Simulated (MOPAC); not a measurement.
# Geometry relaxation, with input and output: GaNH3SCl (part 1 of 2)

The run: geometry relaxation of GaNH3SCl, SMILES [NH2][Ga]([SH])[Cl]. Method and program: PM6-DH2, closed shell, dispersion DH2 (MOPAC 23.2.5).

The atoms were displaced at random from an optimised geometry.

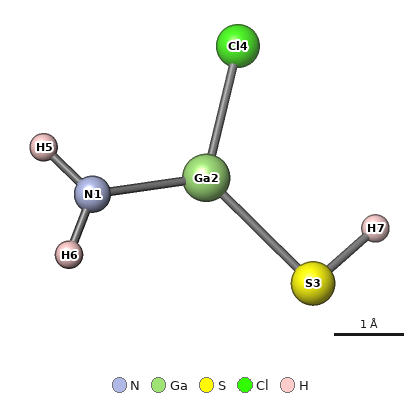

The starting structure (ball-and-stick view, seen at a tilt; atoms are numbered from 1 in the order of the input). Sticks mark near contacts. Bond lengths as drawn: Cl–Ga 2.16 Å, Ga–N 1.81 Å, Ga–S 2.20 Å, H–N 1.00 Å and H–S 1.36 Å.

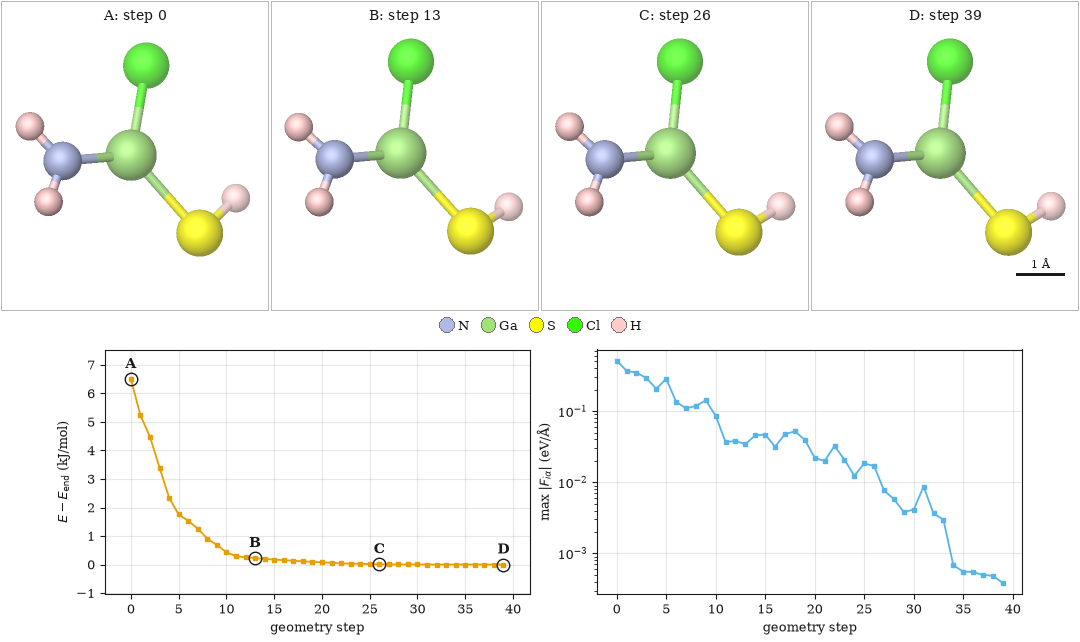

Frames of the relaxation (ball-and-stick view, seen at a tilt) above the curves, on which the letters mark them (steps are counted from 0).

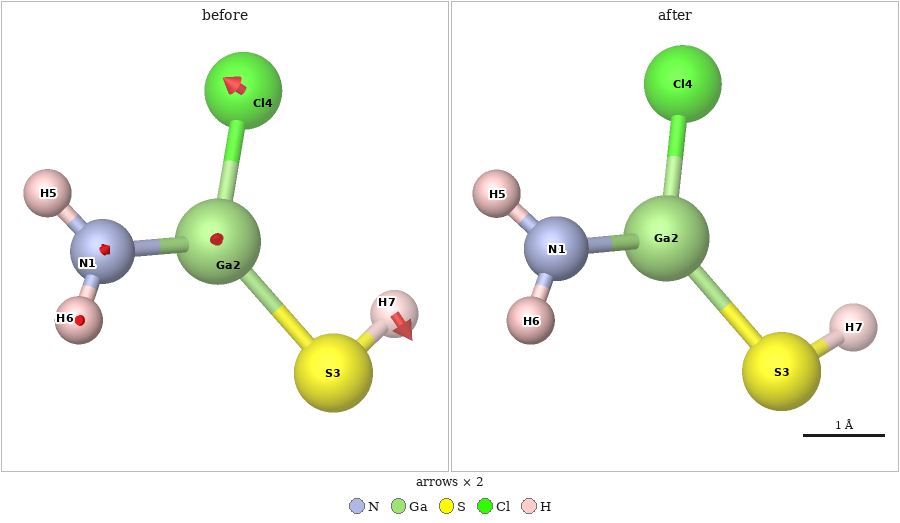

Before (left) and after (right) the relaxation, at one scale (ball-and-stick view, seen at a tilt). The red arrows give the displacements, magnified 2 times. The largest move after the best rigid fit is that of H7, 0.20 Å. By element the largest moves are H 0.20 Å, Cl 0.17 Å, Ga 0.08 Å, N 0.06 Å, S 0.03 Å. Among the contacts that change: Ga2–Cl4 2.161 → 2.130 Å, N1–H5 1.000 → 1.012 Å, Ga2–S3 2.203 → 2.208 Å, N1–Ga2 1.813 → 1.818 Å. Among the angles that change: Ga2–S3–H7 93.0° → 101.1°, S3–Ga2–Cl4 118.9° → 124.8°, N1–Ga2–Cl4 117.4° → 114.2°. Over 39 geometry steps the energy falls by 6.50 kJ/mol. Largest force component: 0.51 eV/Å at the start, 0.00038 eV/Å at the end. (Atoms are counted from 1 in the order of the input.)

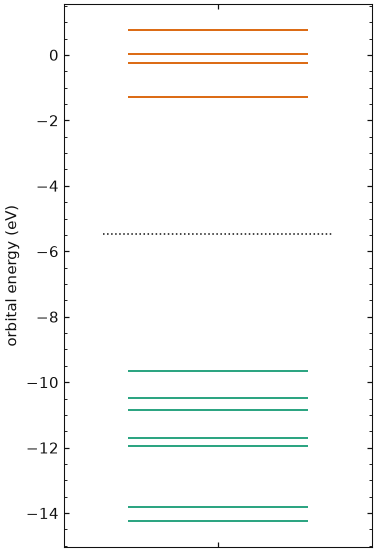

Orbital energies near the frontier; the dotted line parts filled from empty levels, and levels within 0.02 eV of each other stand side by side. Highest filled −9.65 eV, lowest empty −1.28 eV, 8.37 eV apart.

The input that produced these results follows, with the program's output.

The input (input.mop):
```
PM6-DH2 BONDS CYCLES=300 GNORM=0.02 DISP PRECISE AUX(PRECISION=6) THREADS=1
ClGaH3NS charge 0

N     -0.770598 1     1.340199 1    -0.048053 1
Ga     0.020304 1    -0.289883 1    -0.120808 1
S      1.912351 1    -0.774269 1     0.898095 1
Cl    -0.944796 1    -1.811941 1    -1.313626 1
H     -1.676102 1     1.498973 1    -0.441489 1
H     -0.469809 1     2.061005 1     0.570209 1
H      1.920753 1    -2.047094 1     0.428974 1
```

Command:
```bash
mopac input.mop
```

What the program printed:
```
MOPAC v23.2.5
PM6-DH2 CALCULATION RESULTS

 *  PM6-DH2    - CORRECT DISPERSION AND HYDROGEN BOND TERMS USING PM6-DH2
 *  PRECISE    - TIGHTER CRITERIA TO BE USED
 *  THREADS=1  - MULTI-THREADING NOT USED
 *  CYCLES=    - DO A MAXIMUM OF 300 STEPS
 *  GNORM      - EXIT WHEN GRADIENT NORM DROPS BELOW 0.020
 *  AUX        - OUTPUT AUXILIARY INFORMATION
 *  DISP       - PRINT DISPERSION AND HYDROGEN BOND ENERGIES
 *  BONDS      - FINAL BOND-ORDER MATRIX TO BE PRINTED
PM6-DH2 BONDS CYCLES=300 GNORM=0.02 DISP PRECISE AUX(PRECISION=6) THREADS=1
 ClGaH3NS charge 0

   ATOM   CHEMICAL          X               Y               Z
  NUMBER   SYMBOL      (ANGSTROMS)     (ANGSTROMS)     (ANGSTROMS)

     1       N         -0.77059800  *   1.34019900  *  -0.04805300  *
     2      Ga          0.02030400  *  -0.28988300  *  -0.12080800  *
     3       S          1.91235100  *  -0.77426900  *   0.89809500  *
     4      Cl         -0.94479600  *  -1.81194100  *  -1.31362600  *
     5       H         -1.67610200  *   1.49897300  *  -0.44148900  *
     6       H         -0.46980900  *   2.06100500  *   0.57020900  *
     7       H          1.92075300  *  -2.04709400  *   0.42897400  *

          CARTESIAN COORDINATES

    NO.       ATOM           X           Y           Z

     1         N         -0.7706      1.3402     -0.0481
     2        Ga          0.0203     -0.2899     -0.1208
     3         S          1.9124     -0.7743      0.8981
     4        Cl         -0.9448     -1.8119     -1.3136
     5         H         -1.6761      1.4990     -0.4415
     6         H         -0.4698      2.0610      0.5702
     7         H          1.9208     -2.0471      0.4290

           Empirical Formula: H3 N Ga S Cl  =     7 atoms

      MOLECULAR POINT GROUP   :   Cs

      RHF CALCULATION, NO. OF DOUBLY OCCUPIED LEVELS = 12

          Geometry optimization using EF

          *********************************************
          *                                           *
          *                 WARNING                   *
          *                                           *
          *********************************************

          Dispersion parameters missing for Gallium

          *********************************************
          *                                           *
          *              END OF WARNING               *
          *                                           *
          *********************************************

          DIAGONAL MATRIX USED AS START HESSIAN

 CYCLE:     1 TIME:   0.008 TIME LEFT:  2.00D  GRAD.:    24.796 HEAT: -39.32021
 CYCLE:     2 TIME:   0.016 TIME LEFT:  2.00D  GRAD.:    16.307 HEAT: -39.62259
 CYCLE:     3 TIME:   0.008 TIME LEFT:  2.00D  GRAD.:    17.591 HEAT: -39.80337
 CYCLE:     4 TIME:   0.008 TIME LEFT:  2.00D  GRAD.:    12.722 HEAT: -40.06071
 CYCLE:     5 TIME:   0.000 TIME LEFT:  2.00D  GRAD.:     9.579 HEAT: -40.31205
 CYCLE:     6 TIME:   0.008 TIME LEFT:  2.00D  GRAD.:     8.851 HEAT: -40.45415
 CYCLE:     7 TIME:   0.008 TIME LEFT:  2.00D  GRAD.:     6.141 HEAT: -40.50743
 CYCLE:     8 TIME:   0.000 TIME LEFT:  2.00D  GRAD.:     5.466 HEAT: -40.57176
 CYCLE:     9 TIME:   0.008 TIME LEFT:  2.00D  GRAD.:     6.635 HEAT: -40.65631
 CYCLE:    10 TIME:   0.008 TIME LEFT:  2.00D  GRAD.:     5.893 HEAT: -40.70914
 CYCLE:    11 TIME:   0.000 TIME LEFT:  2.00D  GRAD.:     3.963 HEAT: -40.76944
 CYCLE:    12 TIME:   0.008 TIME LEFT:  2.00D  GRAD.:     2.149 HEAT: -40.80399
 CYCLE:    13 TIME:   0.000 TIME LEFT:  2.00D  GRAD.:     1.587 HEAT: -40.81266
 CYCLE:    14 TIME:   0.008 TIME LEFT:  2.00D  GRAD.:     1.753 HEAT: -40.81942
 CYCLE:    15 TIME:   0.008 TIME LEFT:  2.00D  GRAD.:     1.972 HEAT: -40.82662
 CYCLE:    16 TIME:   0.000 TIME LEFT:  2.00D  GRAD.:     1.761 HEAT: -40.83235
 CYCLE:    17 TIME:   0.008 TIME LEFT:  2.00D  GRAD.:     1.491 HEAT: -40.83692
 CYCLE:    18 TIME:   0.008 TIME LEFT:  2.00D  GRAD.:     1.547 HEAT: -40.84139
 CYCLE:    19 TIME:   0.008 TIME LEFT:  2.00D  GRAD.:     1.691 HEAT: -40.84628
 CYCLE:    20 TIME:   0.000 TIME LEFT:  2.00D  GRAD.:     1.505 HEAT: -40.85066
 CYCLE:    21 TIME:   0.008 TIME LEFT:  2.00D  GRAD.:     1.132 HEAT: -40.85516
 CYCLE:    22 TIME:   0.008 TIME LEFT:  2.00D  GRAD.:     1.001 HEAT: -40.85810
 CYCLE:    23 TIME:   0.000 TIME LEFT:  2.00D  GRAD.:     1.336 HEAT: -40.86410
 CYCLE:    24 TIME:   0.008 TIME LEFT:  2.00D  GRAD.:     0.846 HEAT: -40.86568
 CYCLE:    25 TIME:   0.008 TIME LEFT:  2.00D  GRAD.:     0.649 HEAT: -40.86736
 CYCLE:    26 TIME:   0.000 TIME LEFT:  2.00D  GRAD.:     0.899 HEAT: -40.86930
 CYCLE:    27 TIME:   0.008 TIME LEFT:  2.00D  GRAD.:     0.933 HEAT: -40.87148
 CYCLE:    28 TIME:   0.008 TIME LEFT:  2.00D  GRAD.:     0.328 HEAT: -40.87275
 CYCLE:    29 TIME:   0.000 TIME LEFT:  2.00D  GRAD.:     0.196 HEAT: -40.87288
 CYCLE:    30 TIME:   0.008 TIME LEFT:  2.00D  GRAD.:     0.202 HEAT: -40.87294
 CYCLE:    31 TIME:   0.008 TIME LEFT:  2.00D  GRAD.:     0.218 HEAT: -40.87302
 CYCLE:    32 TIME:   0.000 TIME LEFT:  2.00D  GRAD.:     0.431 HEAT: -40.87344
 CYCLE:    33 TIME:   0.008 TIME LEFT:  2.00D  GRAD.:     0.206 HEAT: -40.87356
 CYCLE:    34 TIME:   0.000 TIME LEFT:  2.00D  GRAD.:     0.113 HEAT: -40.87360
 CYCLE:    35 TIME:   0.008 TIME LEFT:  2.00D  GRAD.:     0.032 HEAT: -40.87361
 CYCLE:    36 TIME:   0.008 TIME LEFT:  2.00D  GRAD.:     0.031 HEAT: -40.87361
 CYCLE:    37 TIME:   0.000 TIME LEFT:  2.00D  GRAD.:     0.029 HEAT: -40.87361
 CYCLE:    38 TIME:   0.008 TIME LEFT:  2.00D  GRAD.:     0.027 HEAT: -40.87362
 CYCLE:    39 TIME:   0.000 TIME LEFT:  2.00D  GRAD.:     0.020 HEAT: -40.87362
 CYCLE:    40 TIME:   0.008 TIME LEFT:  2.00D  GRAD.:     0.018 HEAT: -40.87362

     GRADIENT =  0.01758 IS LESS THAN CUTOFF =  0.02000

 -------------------------------------------------------------------------------
 PM6-DH2 BONDS CYCLES=300 GNORM=0.02 DISP PRECISE AUX(PRECISION=6) THREADS=1
 ClGaH3NS charge 0

     GEOMETRY OPTIMISED USING EIGENVECTOR FOLLOWING (EF).
     SCF FIELD WAS ACHIEVED

                              PM6-DH2 CALCULATION

          FINAL HEAT OF FORMATION =        -40.87362 KCAL/MOL =    -171.01524 KJ/MOL

          TOTAL ENERGY            =     -16394.21300 KCAL/MOL = ELECTRONIC ENERGY + CORE-CORE REPULSION
          ENERGY OF ATOMS         =      16354.12681 KCAL/MOL
                              SUM =        -40.08619 KCAL/MOL
          DISPERSION ENERGY       =         -0.78743 KCAL/MOL
                              SUM =        -40.87362 KCAL/MOL = FINAL HEAT OF FORMATION

          TOTAL ENERGY            =       -710.92036 EV
          ELECTRONIC ENERGY       =      -1794.86992 EV
          CORE-CORE REPULSION     =       1083.94956 EV
          COSMO AREA              =        130.62 SQUARE ANGSTROMS
          COSMO VOLUME            =        118.11 CUBIC ANGSTROMS

          GRADIENT NORM           =          0.01758          =       0.00664 PER ATOM
          IONIZATION POTENTIAL    =          9.649631 EV
          HOMO LUMO ENERGIES (EV) =         -9.650 -1.282
          NO. OF FILLED LEVELS    =         12
          MOLECULAR WEIGHT        =        154.2784         POINT GROUP:  C1

          MOLECULAR DIMENSIONS (Angstroms)

            Atom       Atom       Distance
            H     7    H     5     5.27566
            H     6   Cl     4     3.89720
            N     1   Ga     2     0.17526

          SCF CALCULATIONS        =         42

          WALL-CLOCK TIME         =      0.227 SECONDS
          COMPUTATION TIME        =      0.220 SECONDS

   ATOM   CHEMICAL          X               Y               Z
  NUMBER   SYMBOL      (ANGSTROMS)     (ANGSTROMS)     (ANGSTROMS)

     1       N         -0.72932720  *   1.31398981  *  -0.09729958  *
     2      Ga          0.00606681  *  -0.34816602  *  -0.10381965  *
     3       S          1.92896486  *  -0.72842922  *   0.91311375  *
     4      Cl         -1.00859372  *  -1.74840255  *  -1.34825853  *
     5       H         -1.67201187  *   1.47033878  *  -0.43006771  *
     6       H         -0.46227628  *   2.00840318  *   0.58727961  *
     7       H          2.15837742  *  -2.01872873  *   0.56345409  *

                             CARTESIAN COORDINATES

   1    N       -0.729327198     1.313989812    -0.097299581
   2   Ga        0.006066811    -0.348166020    -0.103819651
   3    S        1.928964862    -0.728429217     0.913113752
   4   Cl       -1.008593721    -1.748402547    -1.348258530
   5    H       -1.672011869     1.470338784    -0.430067714
   6    H       -0.462276279     2.008403183     0.587279609
   7    H        2.158377416    -2.018728733     0.563454090

           Empirical Formula: H3 N Ga S Cl  =     7 atoms

      MOLECULAR POINT GROUP   :   C1

                  EIGENVALUES
 -30.49066 -29.23396 -26.02403 -18.36117 -17.27383 -14.24827 -13.81706 -11.94900
 -11.71201 -10.83596 -10.47087  -9.64963  -1.28244  -0.23664   0.02066   0.75505
   1.25418   1.43628   1.52309   1.72928   1.99025   3.13296   5.37563   6.45973
  89.16753  89.25852  89.27500  89.70882  89.70948

              NET ATOMIC CHARGES AND DIPOLE CONTRIBUTIONS

  ATOM NO.   TYPE          CHARGE      No. of ELECS.   s-Pop       p-Pop       d-Pop
    1          N          -0.528264        5.5283     1.49272     4.03554
    2         Ga           0.211859        2.7881     1.19729     1.59086
    3          S          -0.209665        6.2097     1.92093     4.18318     0.10555
    4         Cl          -0.176226        7.1762     1.99348     5.18049     0.00225
    5          H           0.248569        0.7514     0.75143
    6          H           0.247667        0.7523     0.75233
    7          H           0.206060        0.7939     0.79394
 DIPOLE           X         Y         Z       TOTAL
 POINT-CHG.     0.358     0.672     1.106     1.342
 HYBRID        -0.710     0.490     0.144     0.875
 SUM           -0.352     1.162     1.250     1.742

          ATOMIC ORBITAL ELECTRON POPULATIONS

     Atom    s        px        py        pz      x^2-y^2     xz        z^2       yz        xy
    1  N   1.49272   1.31258   1.22106   1.50189
    2 Ga   1.19729   0.56995   0.56346   0.45744
    3  S   1.92093   1.28869   1.22200   1.67249   0.05274   0.01282   0.01637   0.01609   0.00753
    4 Cl   1.99348   1.79852   1.67351   1.70846   0.00034   0.00048   0.00016   0.00076   0.00051
    5  H   0.75143
    6  H   0.75233
    7  H   0.79394

          BONDING CONTRIBUTION OF EACH M.O.

  1.4768  0.6507  0.1229  1.6387  2.0011  1.7451  1.8529  0.5982  0.7173  0.8301
  0.6223  0.2327 -2.2256 -1.2173 -0.3734 -0.8310 -0.2742 -0.0000 -0.0674 -0.7146
 -1.4110 -1.6940 -1.8200 -1.8525 -0.0055 -0.0010 -0.0011 -0.0000 -0.0001

            (VALENCIES)   BOND ORDERS

     1  N     (3.158)     2 Ga 1.217     6  H 0.913     5  H 0.913     3  S 0.061     4 Cl 0.051

     2 Ga     (3.249)     1  N 1.217     3  S 1.021     4 Cl 0.983     6  H 0.012     5  H 0.011

     3  S     (2.121)     2 Ga 1.021     7  H 0.949     4 Cl 0.079     1  N 0.061     5  H 0.011

     4 Cl     (1.126)     2 Ga 0.983     3  S 0.079     1  N 0.051     6  H 0.010

     5  H     (0.938)     1  N 0.913     2 Ga 0.011     3  S 0.011

     6  H     (0.939)     1  N 0.913     2 Ga 0.012     4 Cl 0.010

     7  H     (0.958)     3  S 0.949

 *                    *
 * JOB ENDED NORMALLY *
 *                    *

 TOTAL JOB TIME:             0.23 SECONDS

 == MOPAC DONE ==
```

Trajectory as extended XYZ (Å, eV, eV/Å), 40 frames, from step=0 to step=39:
```
7
Properties=species:S:1:pos:R:3:forces:R:3 step=0 energy=-1.70508
N    -0.7706    1.3402   -0.0481    0.1639  -0.5142  -0.2402
Ga    0.0203   -0.2899   -0.1208   -0.3559  -0.0860  -0.1603
S     1.9124   -0.7743    0.8981   -0.1108  -0.0417  -0.1156
Cl   -0.9448   -1.8119   -1.3136    0.1319   0.4267   0.2146
H    -1.6761    1.4990   -0.4415   -0.2450   0.1479  -0.0559
H    -0.4698    2.0610    0.5702    0.0603   0.2486   0.2010
H     1.9208   -2.0471    0.4290    0.3555  -0.1813   0.1563
7
Properties=species:S:1:pos:R:3:forces:R:3 step=1 energy=-1.71820
N    -0.7681    1.3257   -0.0542    0.0004   0.3697   0.1270
Ga    0.0158   -0.2923   -0.1236   -0.0475  -0.1616   0.0170
S     1.9116   -0.7745    0.8962   -0.1221  -0.0549  -0.1251
Cl   -0.9398   -1.8002   -1.3065   -0.0256   0.1743   0.0176
H    -1.6803    1.5026   -0.4428   -0.0714   0.0433  -0.0181
H    -0.4690    2.0673    0.5797   -0.0667  -0.2377  -0.1777
H     1.9272   -2.0516    0.4354    0.3328  -0.1332   0.1593
7
Properties=species:S:1:pos:R:3:forces:R:3 step=2 energy=-1.72604
N    -0.7671    1.3279   -0.0505   -0.2468  -0.0623  -0.2373
Ga    0.0119   -0.3025   -0.1255   -0.0077   0.3485   0.2147
S     1.9085   -0.7727    0.8891   -0.0049  -0.0597  -0.0380
Cl   -0.9330   -1.7873   -1.3008   -0.2415  -0.1424  -0.2339
H    -1.6854    1.5065   -0.4479    0.1547  -0.0079   0.0841
H    -0.4703    2.0620    0.5680    0.0562   0.0308   0.0736
H     1.9397   -2.0603    0.4599    0.2899  -0.1071   0.1367
7
Properties=species:S:1:pos:R:3:forces:R:3 step=3 energy=-1.73720
N    -0.7700    1.3289   -0.0632    0.0298   0.0169  -0.0507
Ga    0.0113   -0.3010   -0.1097   -0.2917   0.1318  -0.0845
S     1.9081   -0.7745    0.8777    0.2225   0.0100   0.1436
Cl   -0.9323   -1.7863   -1.3083   -0.1527  -0.0063  -0.1074
H    -1.6858    1.5083   -0.4444   -0.0426  -0.0190  -0.0133
H    -0.4702    2.0578    0.5644    0.0103   0.0264   0.0392
H     1.9534   -2.0697    0.4846    0.2244  -0.1598   0.0730
7
Properties=species:S:1:pos:R:3:forces:R:3 step=4 energy=-1.74810
N    -0.7706    1.3306   -0.0713    0.0671   0.0987  -0.0108
Ga    0.0033   -0.2985   -0.1017   -0.0897  -0.2066  -0.1162
S     1.9180   -0.7758    0.8724    0.0998  -0.1163   0.0500
Cl   -0.9338   -1.7852   -1.3162   -0.0978   0.0759  -0.0245
H    -1.6892    1.5092   -0.4409   -0.1029  -0.0181  -0.0397
H    -0.4699    2.0526    0.5629   -0.0005   0.0782   0.0585
H     1.9785   -2.0916    0.5234    0.1241   0.0882   0.0828
7
Properties=species:S:1:pos:R:3:forces:R:3 step=5 energy=-1.75426
N    -0.7723    1.3380   -0.0805    0.2852  -0.0162   0.0821
Ga   -0.0043   -0.3044   -0.0958    0.0055  -0.0742  -0.0436
S     1.9284   -0.7764    0.8661   -0.0051   0.0077   0.0462
Cl   -0.9357   -1.7792   -1.3228   -0.1222   0.0297  -0.0456
H    -1.6954    1.5093   -0.4397   -0.1171  -0.0012  -0.0161
H    -0.4700    2.0527    0.5703   -0.0890  -0.0171  -0.0440
H     2.0065   -2.1027    0.5744    0.0428   0.0712   0.0211
7
Properties=species:S:1:pos:R:3:forces:R:3 step=6 energy=-1.75657
N    -0.7670    1.3375   -0.0800   -0.0047   0.0176  -0.0628
Ga   -0.0067   -0.3071   -0.0943    0.0669  -0.1364  -0.0357
S     1.9320   -0.7735    0.8650   -0.0383   0.0548   0.0440
Cl   -0.9399   -1.7778   -1.3276   -0.1038   0.0546  -0.0185
H    -1.7001    1.5092   -0.4396    0.1036  -0.0520   0.0604
H    -0.4721    2.0530    0.5689   -0.0411   0.0126   0.0133
H     2.0181   -2.1027    0.5965    0.0174   0.0488  -0.0009
7
Properties=species:S:1:pos:R:3:forces:R:3 step=7 energy=-1.75936
N    -0.7623    1.3379   -0.0821   -0.0095  -0.0307  -0.0687
Ga   -0.0064   -0.3143   -0.0955    0.0625   0.0097   0.0160
S     1.9350   -0.7672    0.8680   -0.0654   0.0090   0.0158
Cl   -0.9468   -1.7741   -1.3317   -0.1062   0.0293  -0.0305
H    -1.7010    1.5062   -0.4300    0.1095  -0.0714   0.0451
H    -0.4749    2.0538    0.5706   -0.0058  -0.0336   0.0168
H     2.0264   -2.0996    0.6101    0.0149   0.0877   0.0054
```
